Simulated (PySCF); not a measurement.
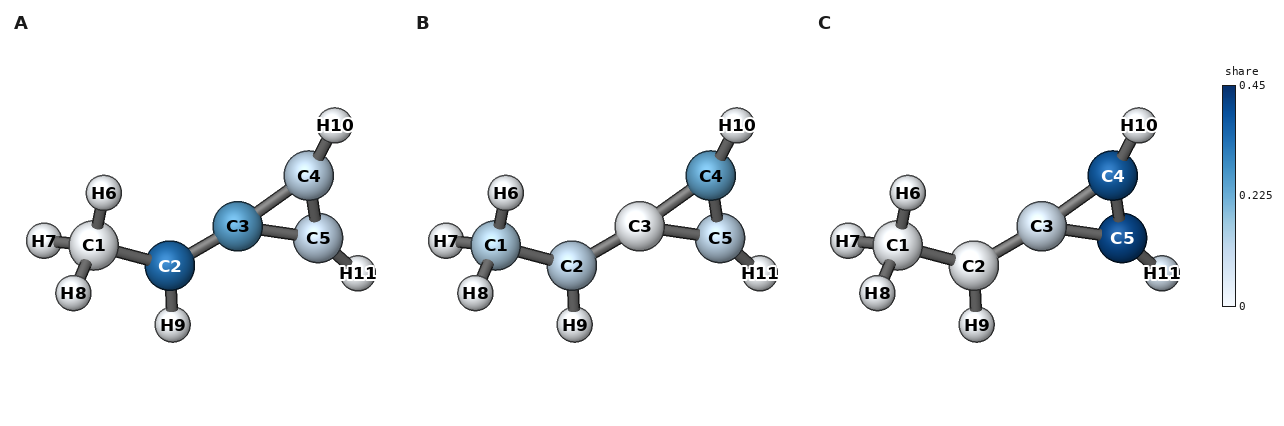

Each panel colours the atoms by their Löwdin share in one orbital (up to four of the largest shares; other atoms are shown as zero). Geometry: a frame of a GFN2-xTB molecular-dynamics simulation, not a minimum. Computed with PBE0/def2-SVPD (PySCF 2.14.0).

### The panels show the HOMO, LUMO, LUMO+1, in some order. Which is which?

A: HOMO, −5.76 eV; C2 0.34, C3 0.25, C4 0.12, C5 0.11
B: LUMO+1, 0.96 eV; C4 0.23, C1 0.14, C2 0.12, C5 0.12
C: LUMO, −0.40 eV; C5 0.41, C4 0.37, C3 0.08, H11 0.07

The TDDFT PBE0/def2-SVPD run behind this (11 atoms in its input) took 14 s on one thread of Arm Neoverse N1, with a peak memory of 0.62 GiB. The host was shared with other jobs.
